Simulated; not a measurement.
# Relaxation around Na on the Ga site in GaN

Na on the Ga site in GaN, a crystal with space group F4̄3m: charge state +1, in a supercell of 54 atoms whose total spin moment was set to 3 μB. The atoms were relaxed with r²SCAN.

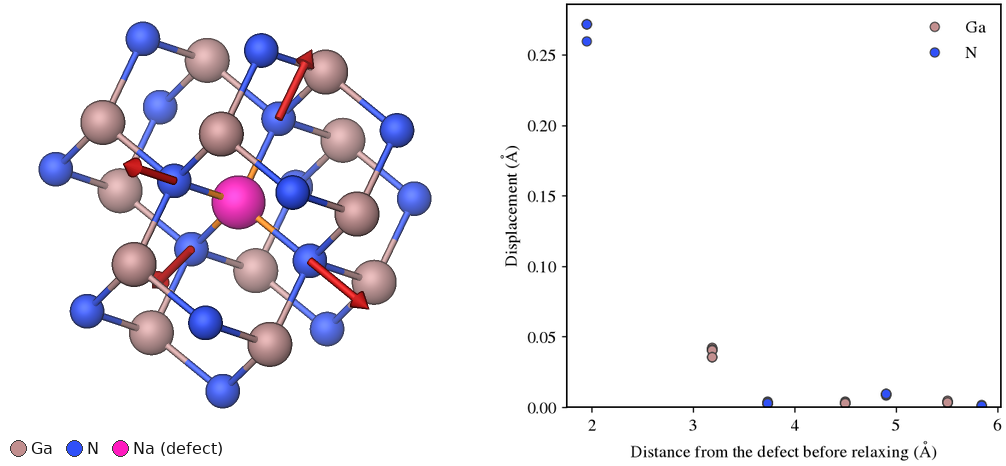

Left: the surroundings of the defect before relaxing, with arrows 6 times as long as the displacements. Right: how far each other atom moves.

The nearest neighbours of the Na atom are four N. Their distance from it grows from 1.95 to 2.22 Å on average. The largest displacement of another atom is 0.27 Å; beyond 4.8 Å, half the shortest distance between a defect and its periodic image, no atom moves by more than 0.01 Å.

The run (relaxation of atoms, r2SCAN, spin-polarised, NaGa26N27, 54 atoms, charge +1, k-mesh 2×2×2, cutoff 500 eV) took 15 min on 4 threads of Arm Neoverse V1, shared host.
